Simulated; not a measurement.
**BH$_{8}$NO$_{3}$Si: density, localisation and related maps**

```xyz
14

B    -1.0851    0.2576   -0.0898
N     0.5058    0.2403   -0.8527
O    -1.6574    1.4826   -0.4987
O    -1.7651   -0.8651   -0.6204
O    -0.6479    0.1739    1.2879
Si    1.7313   -0.4724    0.2609
H    -1.6273    2.1004    0.2352
H    -1.4648   -1.6795   -0.2101
H    -1.3393   -0.1899    1.8478
H     0.3752   -0.2774   -1.7230
H     0.6938    1.2093   -1.1133
H     2.0540    0.4908    1.3384
H     2.9706   -0.7013   -0.5507
H     1.2432   -1.7984    0.7175
```

Geometry: PBE0-D4/def2-SVP.

The calculation used isolated molecule in a Gaussian basis; Kohn-Sham density functional theory, functional PBE0.

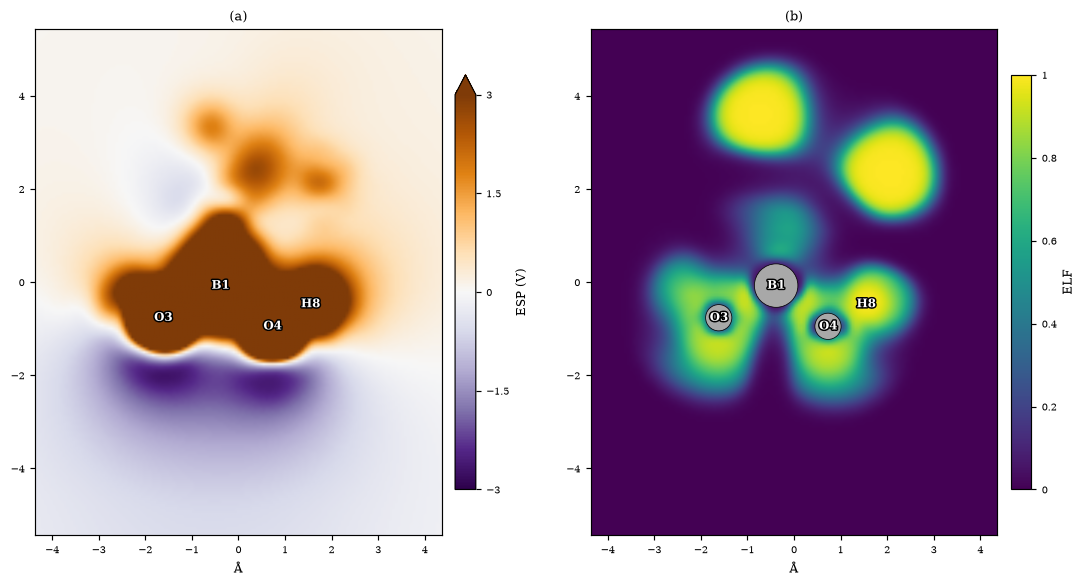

Figure 1. (a) electrostatic potential; (b) electron localisation function on the plane of atoms O3, B1 and O4. Grey discs cover the atomic cores in the ELF map.

### Read the bonding off the picture.

- The plane passes through B, O and H nuclei.
- B–O (1.41 Å): the ELF peaks at about 0.90 between the atoms, as expected for a polar covalent bond.
- O–H (0.96 Å): the ELF climbs to about 1 towards the hydrogen, as it does in any bond to H (a covalent bond by its length).
- The ELF also peaks beside O4 and O3, away from the bonds: lone-pair regions.
- In this plane, outside the dense part of the molecule, the potential is most negative (−2.7 V) near O3.

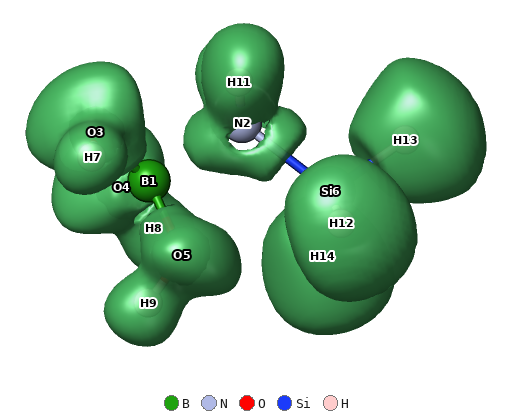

Figure 2. Isosurface of the ELF at 0.75 (green), seen at a tilt. Core shells and regions of very low density are left out.

### What do the ELF domains correspond to?

At this value the surface marks out three regions around hydrogen nuclei, one joined region spread over several atoms (H, N), in which their bonds and any lone pairs are merged and three joined regions spread over several atoms (H, O), in which their bonds and any lone pairs are merged. Along the contacts the grid gives the following. Si–N (1.80 Å): the ELF peaks at about 0.95 between the atoms: a polar covalent bond.

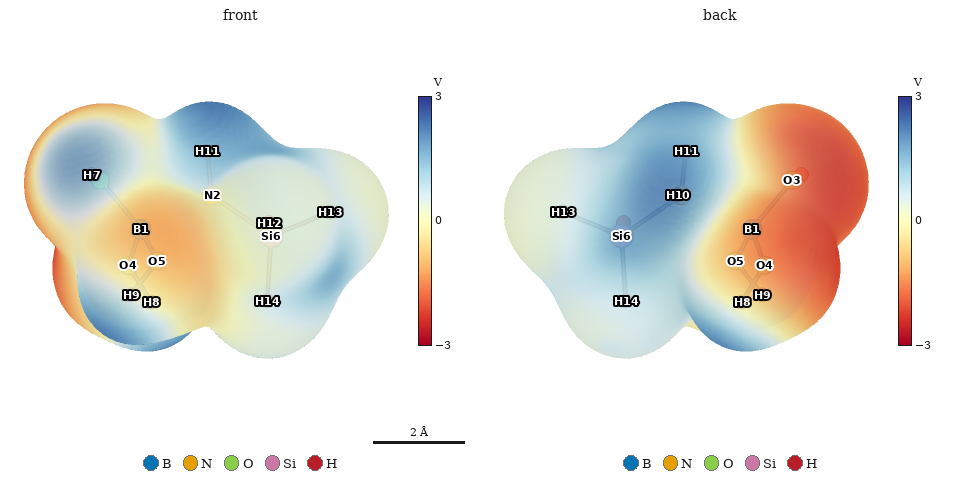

Figure 3. The molecular electrostatic potential painted on the density surface at 0.002 e/bohr³, seen from the front and from behind; red is negative and blue positive.

### Describe the electrostatic potential map.

The most negative region (about −2.3 V) lies over O3 and O4, the most positive (about +2.2 V) over H9, H10 and H11.

### What dipole moment does the calculation give?

Its dipole moment is 3.38 D.

Timing: the run behind this (14 atoms in its input) took 4.2 s on 2 threads of Intel Xeon 6975P-C (Granite Rapids). The command was `dft run input.yaml --threads 2 --pin off --max-ram 6090MiB --events-out events.jsonl --progress --plain --runs-dir runs`. The host was shared with other jobs. The program was a development build.
